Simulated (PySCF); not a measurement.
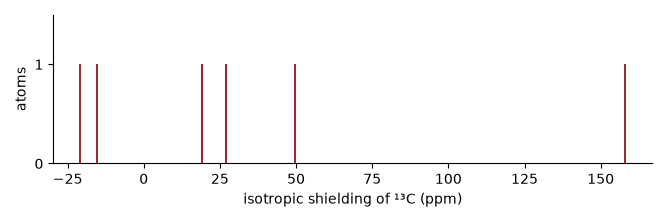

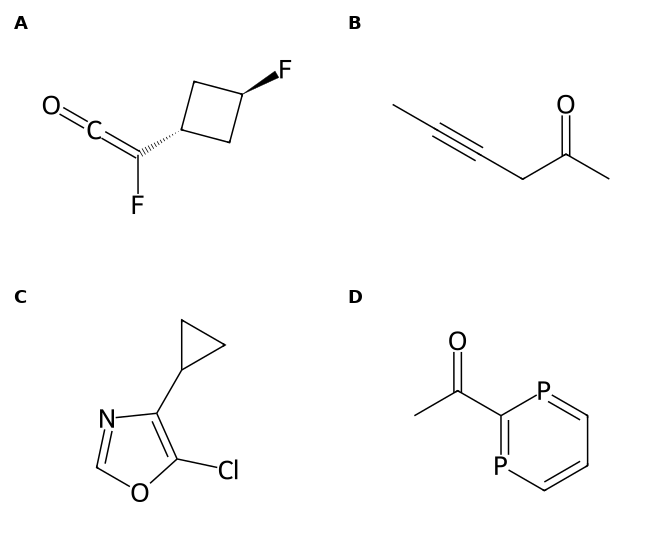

The sticks are computed shieldings of one of the molecules, for one fixed geometry (GFN2-xTB) without averaging over rotations. Low shielding means a high chemical shift. Method: GIAO PBE0/pcSseg-1 NMR shielding, non-relativistic, gas phase (PySCF 2.14.0).

Match the spectrum to a structure.

Answer. D, `CC(=O)c1pcccp1`. Its 6 C atoms give lines at −20.8, −15.3, 19.3, 27.1, 49.7, 158.0 ppm.

The geometry is semi-empirical. Around P such bond lengths and angles can be off by a tenth of an ångström or more and by several degrees, and values that hang on the shape move with them.

Run times: 4 timed runs behind this (PBE0/pcSseg-1 NMR shielding; inputs of 15 atoms) took 11 to 46 s of wall time each, on one thread of Arm Neoverse V1 or Arm Neoverse V2. The hosts were shared with other jobs.
